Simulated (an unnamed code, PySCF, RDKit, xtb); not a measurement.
# CH10BNOSi2: ranking a sample of isomers, part 3 of 3

Which of a sample of isomers of CH10BNOSi2 is the most stable in the gas at 298.15 K, and what are its properties? The sample is small against all isomers, and the most stable one of this formula need not be in it.

xtb, the unnamed code and PySCF; isolated molecules. Earlier steps stand in the parts before.

### Step 11. c068a at CCSD(T)/def2-SVP

Input file input.yaml:

```yaml
basis:
  gaussian:
    orbitals: def2-SVP
crystal:
  periodic: [false, false, false]
  atoms:
    - symbol: C
      position_ang: [-0.857238, 0.756283, 1.932717]
    - symbol: B
      position_ang: [-0.030505, 1.989042, -0.195726]
    - symbol: N
      position_ang: [2.106268, 0.108808, -0.713914]
    - symbol: O
      position_ang: [-0.025554, 0.655475, 0.767915]
    - symbol: Si
      position_ang: [1.309139, 1.442136, -1.617084]
    - symbol: Si
      position_ang: [1.517889, -0.160390, 0.853818]
    - symbol: H
      position_ang: [0.371380, 2.894872, 0.522922]
    - symbol: H
      position_ang: [-1.188862, 2.121816, -0.546478]
    - symbol: H
      position_ang: [0.805959, 0.860050, -2.908498]
    - symbol: H
      position_ang: [2.333184, 2.463917, -2.021146]
    - symbol: H
      position_ang: [2.773488, -0.523176, -1.148445]
    - symbol: H
      position_ang: [2.206662, 0.495582, 2.005048]
    - symbol: H
      position_ang: [1.237539, -1.581583, 1.209849]
    - symbol: H
      position_ang: [-1.872500, 0.993542, 1.590122]
    - symbol: H
      position_ang: [-0.490662, 1.561716, 2.588277]
    - symbol: H
      position_ang: [-0.854678, -0.208346, 2.463162]
magnetization:
  spin_polarized: false
correlation:
  method: ccsd_t
  frozen_orbitals: {O: 1, Si: 5, C: 1, "N": 1, H: 0, B: 1}
```

On the command line:

```console
$ dft run input.yaml --threads 2 --pin off --max-ram 5220MiB --events-out events.jsonl --progress --plain --runs-dir runs
```

The program printed, shortened:

```text
Warning: RAYON_NUM_THREADS=2 ignored (pool sized by the plan → 2); use --threads N
Functional definition: HF
  name "HF"
[...]
1408 factors; integrals over basis functions are off by at most 1.3e-3 eV
[...]
mean field -21096.40809890 eV, -775.2786979754 hartree, gradient 5.3e-6 eV, S^2 0.000000; 0 other end points of the search recorded, 0 dependent functions left out
14 core orbitals not correlated: weight in the atoms' cores, before any rotation towards them, 1.000 or more for the frozen orbitals, at most 0.000 for the correlated occupied ones
reference -21096.40809890 eV, -775.2786979754 hartree; 18, 18 occupied and 110, 110 virtual orbitals, 1408 factors
second order -21.50813514 eV of doubles, -0.00000000 eV of singles
cycle   1  -22.73632942 eV  change    -1.2e0 eV  update   1.1e-1
[...]
cycle   9  -23.54732269 eV  change   -1.3e-5 eV  update   2.2e-5
perturbative correction -0.65338422 eV, -0.0240114273 hartree
Total energy: -21120.60880580 eV, -776.1680575505 hartree
```

It took 12 s on 2 threads of Intel Xeon 6975P-C (Granite Rapids), shared host; peak memory 1.1 GiB.

### Step 12. The ranking

Energies in kcal/mol from c191c; G adds the thermal terms to the CCSD(T)/def2-SVP + MP2/def2-TZVPP - MP2/def2-SVP energy. The columns left of the relaxed level are at the tight-binding geometries.

| label | SMILES | spin | GFN2-xTB | HF/STO-3G | r2SCAN-D4/def2-SVP | r2SCAN-D4/def2-SVP, relaxed | HF/def2-SVP | MP2/def2-SVP | CCSD(T)/def2-SVP + MP2/def2-TZVPP - MP2/def2-SVP | G | share at equilibrium | T1 |
| --- | --- | --- | --- | --- | --- | --- | --- | --- | --- | --- | --- | --- |
| c191c | BN([SiH3])[SiH2]OC | singlet | 0.0 | 0.0 | 0.0 | 0.0 | 0.0 | 0.0 | 0.0 | 0.0 | 100.0 % | 0.013 |
| c068a | C[O+]1[BH2-][SiH2]N[SiH2]1 | singlet | 22.8 | 5.8 | 19.7 | 17.7 | 30.1 | 21.2 | 19.9 | 22.7 | < 0.1 % | 0.011 |
| c068b | B[SiH2]N[SiH2]OC | singlet | 41.3 | 51.7 | 39.9 | 37.2 | 37.3 | 41.0 | 35.9 | 34.9 | < 0.1 % | 0.012 |

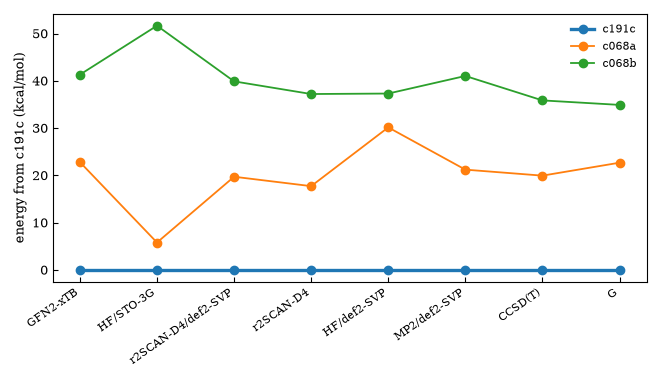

The finalists at each level, measured from c191c.

Lowest found: c191c, `BN([SiH3])[SiH2]OC`, a singlet. Bond lengths: B2–N3 1.414 Å, C1–O4 1.410 Å, N3–Si5 1.779 Å, N3–Si6 1.759 Å, O4–Si6 1.663 Å, B2–H7 1.209 Å, B2–H8 1.217 Å, Si5–H9 1.490 Å, Si5–H10 1.489 Å, Si5–H11 1.490 Å, Si6–H12 1.493 Å, Si6–H13 1.493 Å, C1–H14 1.106 Å, C1–H15 1.106 Å, C1–H16 1.100 Å. Some angles: B2–N3–Si5 123.4°, B2–N3–Si6 115.6°, Si5–N3–Si6 121.0°, C1–O4–Si6 126.8°, N3–Si6–O4 102.2°, N3–B2–H7 121.3°, N3–B2–H8 118.5°, O4–C1–H14 111.7°, O4–C1–H15 111.8°, O4–C1–H16 108.5°.

```xyz
16

C     1.1066   -0.4741   -1.3302
B    -1.6679    0.8495    2.9981
N    -1.3505    0.8110    1.6205
O     0.1442    0.0684   -0.4548
Si   -2.3163    1.6258    0.3688
Si    0.0872   -0.1102    1.1980
H    -2.6345    1.4528    3.4037
H    -0.9435    0.2589    3.7772
H    -2.8530    0.6391   -0.6106
H    -3.4455    2.2989    1.0689
H    -1.4988    2.6412   -0.3535
H    -0.0532   -1.5464    1.5798
H     1.3075    0.4569    1.8438
H     2.1234   -0.1049   -1.1009
H     1.1195   -1.5791   -1.2912
H     0.8548   -0.1701   -2.3573
```

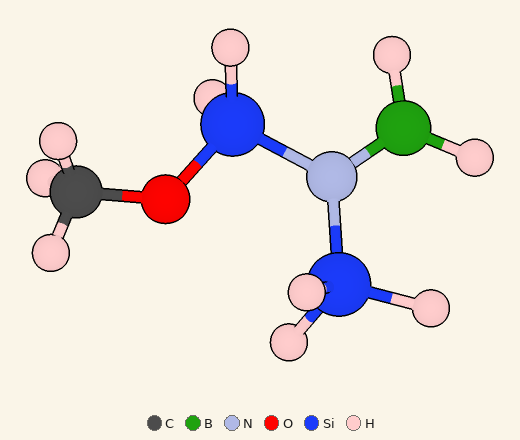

The lowest structure found, seen from a chosen angle (carbon dark grey, boron green, nitrogen light blue, oxygen red, silicon blue, hydrogen pink).

### Step 13. Density, orbitals and dipole (PBE0/def2-SVPD)

Input file input.yaml:

```yaml
crystal:
  periodic: [false, false, false]
  atoms:
    - symbol: C
      position_ang: [1.106629, -0.474126, -1.330193]
    - symbol: B
      position_ang: [-1.667879, 0.849543, 2.998062]
    - symbol: N
      position_ang: [-1.350472, 0.810993, 1.620517]
    - symbol: O
      position_ang: [0.144242, 0.068360, -0.454848]
    - symbol: Si
      position_ang: [-2.316258, 1.625789, 0.368841]
    - symbol: Si
      position_ang: [0.087162, -0.110174, 1.198048]
    - symbol: H
      position_ang: [-2.634519, 1.452786, 3.403680]
    - symbol: H
      position_ang: [-0.943486, 0.258898, 3.777157]
    - symbol: H
      position_ang: [-2.853021, 0.639107, -0.610634]
    - symbol: H
      position_ang: [-3.445481, 2.298923, 1.068855]
    - symbol: H
      position_ang: [-1.498840, 2.641154, -0.353543]
    - symbol: H
      position_ang: [-0.053169, -1.546359, 1.579757]
    - symbol: H
      position_ang: [1.307521, 0.456916, 1.843807]
    - symbol: H
      position_ang: [2.123378, -0.104920, -1.100903]
    - symbol: H
      position_ang: [1.119483, -1.579122, -1.291200]
    - symbol: H
      position_ang: [0.854837, -0.170084, -2.357289]
basis:
  gaussian: {orbitals: def2-SVPD}
hamiltonian: {xc: pbe0}
output: {forces: true, orbitals: {seedname: orbitals}}
```

On the command line:

```console
$ dft run input.yaml --threads 2 --pin off --max-ram 5220MiB --events-out events.jsonl --progress --plain --runs-dir runs
```

The program printed, shortened:

```text
Warning: RAYON_NUM_THREADS=2 ignored (pool sized by the plan → 2); use --threads N
Functional definition: PBE0
  name "PBE0"
[...]
1818 factors; their error is unknown
[...]
mean field -21149.32087625 eV, -777.2232066777 hartree, gradient 9.9e-6 eV, S^2 0.000000; 0 other end points of the search recorded, 0 dependent functions left out
[...]
reference -21149.32091826 eV, -777.2232082215 hartree; 32, 32 occupied and 179, 179 virtual orbitals, 1818 factors
[...]
Atom 11 at    -0.053169    -1.546359     1.579757 Å, force    -0.001552    -0.004187    -0.018329 eV/Å
Atom 12 at     1.307521     0.456916     1.843807 Å, force     0.005606     0.006254    -0.017116 eV/Å
Atom 13 at     2.123378    -0.104920    -1.100903 Å, force    -0.101046    -0.015172     0.010521 eV/Å
Atom 14 at     1.119483    -1.579122    -1.291200 Å, force    -0.025194     0.096731     0.025050 eV/Å
Atom 15 at     0.854837    -0.170084    -2.357289 Å, force    -0.006816    -0.005207     0.076598 eV/Å
Dipole moment:     0.280353    -0.153550    -0.288141 e Å
```

It took 5.4 s on 2 threads of Intel Xeon 6975P-C (Granite Rapids), shared host; peak memory 0.71 GiB.

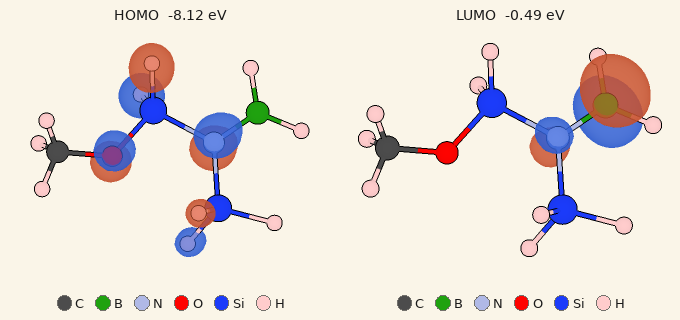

Frontier orbitals of this run, surfaces at ±0.2 Å^-3/2.

### Step 14. Electronic excitations (TD-PBE0/def2-SVPD)

An in-house driver calls PySCF's response routines at TD-PBE0/def2-SVPD; it has no typed input.

The program printed:

```text
coarse grid: 13768 points
cycle   1  E = -777.0341000417  dE =  2.221e-01  |g| = 6.615e-01  |ddm| = 5.315e+00
cycle   2  E = -776.8827265752  dE =  1.514e-01  |g| = 1.089e+00  |ddm| = 1.949e+00
cycle   3  E = -777.1200997208  dE = -2.374e-01  |g| = 8.041e-02  |ddm| = 1.145e+00
cycle   4  E = -777.1214574928  dE = -1.358e-03  |g| = 3.222e-02  |ddm| = 1.748e-01
cycle   5  E = -777.1217243121  dE = -2.668e-04  |g| = 8.931e-03  |ddm| = 5.695e-02
cycle   6  E = -777.1217392955  dE = -1.498e-05  |g| = 3.827e-03  |ddm| = 1.493e-02
cycle   7  E = -777.1217426588  dE = -3.363e-06  |g| = 3.057e-04  |ddm| = 4.731e-03
final grid: 122192 points
cycle   8  E = -777.2232983753  dE = -1.702e-05  |g| = 8.826e-03  |ddm| = 9.358e-02
cycle   9  E = -777.2232786209  dE =  1.975e-05  |g| = 1.342e-02  |ddm| = 2.071e-02
cycle  10  E = -777.2233140855  dE = -3.546e-05  |g| = 1.207e-03  |ddm| = 1.253e-02
cycle  11  E = -777.2233144365  dE = -3.510e-07  |g| = 1.157e-04  |ddm| = 1.421e-03
cycle  12  E = -777.2233144395  dE = -3.076e-09  |g| = 4.252e-05  |ddm| = 3.209e-04
cycle  13  E = -777.2233144399  dE = -3.579e-10  |g| = 2.710e-05  |ddm| = 1.000e-04
converged SCF energy = -777.2233144399

Static polarisability (au): isotropic 91.530, principal 74.884 94.401 105.304

Singlet excitations
state   eV       nm        f      main configurations
  1   6.4134    193.3   0.00000   H-2->L 0.97
  2   6.6371    186.8   0.03882   H->L 0.98
  3   6.9312    178.9   0.00824   H->L+1 0.92
  4   7.2256    171.6   0.00824   H->L+2 0.83, H-1->L+1 0.12
  5   7.2517    171.0   0.11083   H-1->L 0.96
  6   7.5196    164.9   0.00713   H-1->L+1 0.81, H->L+2 0.11
  7   7.6888    161.3   0.00038   H-3->L 0.81, H-4->L 0.17
  8   7.7463    160.1   0.01480   H-2->L+1 0.86

Triplet excitations (Tamm-Dancoff, eV): 5.5748 5.7639 6.6262
```

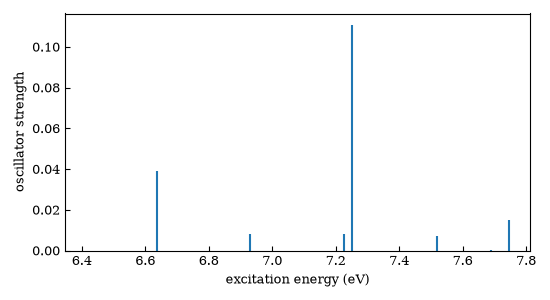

Vertical excitations as sticks.

The roots found:

```csv
excited state,energy (eV),strength
1,6.413,0.0000
2,6.637,0.0388
3,6.931,0.0082
4,7.226,0.0082
5,7.252,0.1108
6,7.520,0.0071
7,7.689,0.0004
8,7.746,0.0148
```

### Step 15. NMR shieldings (GIAO PBE0/pcSseg-1)

An in-house driver calls PySCF's response routines at GIAO PBE0/pcSseg-1; it has no typed input.

The program printed:

```text
coarse grid: 13768 points
cycle   1  E = -777.3614151053  dE =  2.587e-01  |g| = 6.987e-01  |ddm| = 3.417e+00
cycle   2  E = -777.2143345039  dE =  1.471e-01  |g| = 1.118e+00  |ddm| = 1.453e+00
cycle   3  E = -777.4516106017  dE = -2.373e-01  |g| = 8.460e-02  |ddm| = 1.025e+00
cycle   4  E = -777.4530177884  dE = -1.407e-03  |g| = 2.936e-02  |ddm| = 1.012e-01
cycle   5  E = -777.4532237145  dE = -2.059e-04  |g| = 7.553e-03  |ddm| = 3.181e-02
cycle   6  E = -777.4532328990  dE = -9.184e-06  |g| = 3.739e-03  |ddm| = 7.344e-03
cycle   7  E = -777.4532358624  dE = -2.963e-06  |g| = 3.455e-04  |ddm| = 2.624e-03
final grid: 122192 points
cycle   8  E = -777.4945638256  dE = -1.636e-05  |g| = 9.544e-03  |ddm| = 1.710e-02
cycle   9  E = -777.4945437159  dE =  2.011e-05  |g| = 1.422e-02  |ddm| = 1.402e-02
cycle  10  E = -777.4945807700  dE = -3.705e-05  |g| = 1.267e-03  |ddm| = 9.041e-03
cycle  11  E = -777.4945811298  dE = -3.598e-07  |g| = 1.664e-04  |ddm| = 1.056e-03
cycle  12  E = -777.4945811353  dE = -5.462e-09  |g| = 5.621e-05  |ddm| = 1.670e-04
cycle  13  E = -777.4945811359  dE = -5.953e-10  |g| = 2.996e-05  |ddm| = 7.219e-05
converged SCF energy = -777.4945811359

GIAO shielding tensors (ppm)
atom      isotropic    diamagn.    paramagn.     s11        s22        s33       span
  0 C      131.403     242.005    -110.603    103.490    106.970    183.748     80.258
  1 B       53.509     192.630    -139.121     15.504     26.515    118.508    103.003
  2 N      138.813     331.831    -193.018     13.682    155.912    246.845    233.163
  3 O      316.665     400.619     -83.954    289.549    308.907    351.538     61.990
  4 Si     387.656     878.919    -491.263    333.738    374.554    454.677    120.938
  5 Si     371.114     882.087    -510.972    333.581    358.448    421.313     87.732
  6 H       25.621      27.958      -2.337     23.493     25.474     27.895      4.402
  7 H       25.867      28.256      -2.389     23.488     25.486     28.628      5.141
  8 H       26.481      29.538      -3.057     23.055     25.501     30.887      7.833
  9 H       26.584      28.465      -1.881     23.603     25.232     30.917      7.314
 10 H       26.481      29.406      -2.925     23.053     25.499     30.890      7.837
 11 H       26.176      31.175      -5.000     23.184     24.361     30.982      7.798
 12 H       26.175      31.034      -4.859     23.178     24.361     30.986      7.808
 13 H       27.540      28.890      -1.350     23.538     25.136     33.945     10.407
 14 H       27.541      29.047      -1.506     23.543     25.137     33.941     10.398
 15 H       27.311      28.697      -1.386     23.085     25.340     33.509     10.423
```

Isotropic shieldings, averaged over atoms that the bond graph makes equivalent (absolute, not shifts):

```
        atoms  shielding (ppm)
           C1            131.4
           B2             53.5
           N3            138.8
           O4            316.7
          Si5            387.7
          Si6            371.1
       H7, H8            25.74
 H9, H10, H11            26.52
     H12, H13            26.18
H14, H15, H16            27.46
```

### Step 16. The cation at the same geometry (PBE0/def2-SVPD)

input.yaml, as its differences from that of step 13:

```diff
@@ -7,3 +7,3 @@
       position_ang: [-1.667879, 0.849543, 2.998062]
-    - symbol: N
+    - symbol: "N"
       position_ang: [-1.350472, 0.810993, 1.620517]
@@ -36,4 +36,9 @@
 basis:
-  gaussian: {orbitals: def2-SVPD}
-hamiltonian: {xc: pbe0}
-output: {forces: true, orbitals: {seedname: orbitals}}
+  gaussian:
+    orbitals: def2-SVPD
+total_charge: 1
+magnetization:
+  spin_polarized: true
+  initial_magnetization: 1
+hamiltonian:
+  xc: pbe0
```

On the command line:

```console
$ dft run input.yaml --threads 2 --pin off --max-ram 5220MiB --events-out events.jsonl --progress --plain --runs-dir runs
```

The program printed, shortened:

```text
Warning: RAYON_NUM_THREADS=2 ignored (pool sized by the plan → 2); use --threads N
Functional definition: PBE0
  name "PBE0"
[...]
1818 factors; their error is unknown
[...]
mean field -21139.46602520 eV, -776.8610475814 hartree, gradient 1.2e-5 eV, S^2 0.757722; 7 other end points of the search recorded, 0 dependent functions left out
reference -21139.46606620 eV, -776.8610490881 hartree; 32, 31 occupied and 179, 180 virtual orbitals, 1818 factors
Total energy: -21139.46606620 eV, -776.8610490881 hartree
```

Wall time 17 s (2 threads of Intel Xeon 6975P-C (Granite Rapids), shared host); peak memory 0.89 GiB.

Difference from the parent: 9.85 eV.

### Step 17. The anion at the same geometry (PBE0/def2-SVPD)

Input file input.yaml:

```yaml
crystal:
  periodic: [false, false, false]
  atoms:
    - {symbol: C, position_ang: [1.106629, -0.474126, -1.330193]}
    - {symbol: B, position_ang: [-1.667879, 0.849543, 2.998062]}
    - {symbol: "N", position_ang: [-1.350472, 0.810993, 1.620517]}
    - {symbol: O, position_ang: [0.144242, 0.068360, -0.454848]}
    - {symbol: Si, position_ang: [-2.316258, 1.625789, 0.368841]}
    - {symbol: Si, position_ang: [0.087162, -0.110174, 1.198048]}
    - {symbol: H, position_ang: [-2.634519, 1.452786, 3.403680]}
    - {symbol: H, position_ang: [-0.943486, 0.258898, 3.777157]}
    - {symbol: H, position_ang: [-2.853021, 0.639107, -0.610634]}
    - {symbol: H, position_ang: [-3.445481, 2.298923, 1.068855]}
    - {symbol: H, position_ang: [-1.498840, 2.641154, -0.353543]}
    - {symbol: H, position_ang: [-0.053169, -1.546359, 1.579757]}
    - {symbol: H, position_ang: [1.307521, 0.456916, 1.843807]}
    - {symbol: H, position_ang: [2.123378, -0.104920, -1.100903]}
    - {symbol: H, position_ang: [1.119483, -1.579122, -1.291200]}
    - {symbol: H, position_ang: [0.854837, -0.170084, -2.357289]}
basis:
  gaussian: {orbitals: def2-SVPD}
hamiltonian: {xc: pbe0}
scf: {lower_state_search: off}
total_charge: -1
magnetization: {spin_polarized: true, initial_magnetization: 1}
```

On the command line:

```console
$ dft run input.yaml --threads 2 --pin off --max-ram 5220MiB --events-out events.jsonl --progress --plain --runs-dir runs
```

The program printed, shortened:

```text
Warning: RAYON_NUM_THREADS=2 ignored (pool sized by the plan → 2); use --threads N
Functional definition: PBE0
  name "PBE0"
[...]
1818 factors; their error is unknown
[...]
mean field -21148.22544140 eV, -777.1829501895 hartree, gradient 3.4e-6 eV, S^2 0.753895; 0 other end points of the search recorded, 0 dependent functions left out
reference -21148.22550075 eV, -777.1829523706 hartree; 33, 32 occupied and 178, 179 virtual orbitals, 1818 factors
Total energy: -21148.22550075 eV, -777.1829523706 hartree
Checks for a lower state left out: stability, starts, cluster_reference, orbital_swaps, neighbouring_geometries, increment
```

Wall time 9.9 s (2 threads of Intel Xeon 6975P-C (Granite Rapids), shared host); peak memory 0.88 GiB.

Parent less the species with the added electron: -1.10 eV. The extra electron isn't bound at this geometry, so the number measures the basis, not the molecule.

### Step 18. The triplet at the same geometry (PBE0/def2-SVPD)

input.yaml, as its differences from that of step 17:

```diff
@@ -20,6 +20,8 @@
 basis:
-  gaussian: {orbitals: def2-SVPD}
-hamiltonian: {xc: pbe0}
-scf: {lower_state_search: off}
-total_charge: -1
-magnetization: {spin_polarized: true, initial_magnetization: 1}
+  gaussian:
+    orbitals: def2-SVPD
+magnetization:
+  spin_polarized: true
+  initial_magnetization: 2
+hamiltonian:
+  xc: pbe0
```

On the command line:

```console
$ dft run input.yaml --threads 2 --pin off --max-ram 5220MiB --events-out events.jsonl --progress --plain --runs-dir runs
```

The program printed, shortened:

```text
Warning: RAYON_NUM_THREADS=2 ignored (pool sized by the plan → 2); use --threads N
Functional definition: PBE0
  name "PBE0"
[...]
1818 factors; their error is unknown
[...]
mean field -21143.63637229 eV, -777.0143050102 hartree, gradient 1.4e-5 eV, S^2 2.007031; 4 other end points of the search recorded, 0 dependent functions left out
reference -21143.63641716 eV, -777.0143066593 hartree; 33, 31 occupied and 178, 180 virtual orbitals, 1818 factors
Total energy: -21143.63641716 eV, -777.0143066593 hartree
```

It took 26 s on 2 threads of Intel Xeon 6975P-C (Granite Rapids), shared host; peak memory 0.94 GiB.

It lies 5.68 eV above the singlet.

### Step 19. Summary of results

This closing draws on all 3 parts.

| quantity | value |
| --- | --- |
| lowest structure found | BN([SiH3])[SiH2]OC, singlet |
| next finalist | C[O+]1[BH2-][SiH2]N[SiH2]1, singlet, 22.7 kcal/mol higher in G |
| share at equilibrium, among the finalists | 100.0 % |
| funnel | 16 starts, 13 minima at GFN2-xTB, 6 screening runs, 3 relaxed, 3 ranked |
| dipole moment (PBE0/def2-SVPD) | 2.07 D |
| HOMO energy (PBE0/def2-SVPD) | -8.12 eV |
| LUMO energy (PBE0/def2-SVPD) | -0.49 eV |
| HOMO–LUMO gap (PBE0/def2-SVPD) | 7.63 eV |
| lowest excitation (TD-PBE0/def2-SVPD) | 6.41 eV (f = 0.000) |
| strongest of the states computed, same level | 7.25 eV (f = 0.111) |
| lowest triplet excitation, same level, Tamm-Dancoff | 5.57 eV |
| vertical ionisation energy | 9.85 eV |
| vertical electron affinity | -1.10 eV (unbound: the value depends on the basis) |
| vertical triplet less singlet | +5.68 eV |

In words: The search ends on `BN([SiH3])[SiH2]OC`. Among the finalists first place is clear (22.7 kcal/mol); structures outside the list aren't covered. GFN2-xTB, HF/STO-3G, r2SCAN-D4/def2-SVP, r2SCAN-D4/def2-SVP, relaxed, HF/def2-SVP and MP2/def2-SVP already put its bonding pattern lowest among the structures in one piece. 2 minima inside the window were never screened. The search is not exhaustive (a finite list of starts, one conformer a finalist), so a lower isomer can't be ruled out. Only 4 drawn patterns were tried, so whole families of isomers are missing, and the result ranks this sample alone.
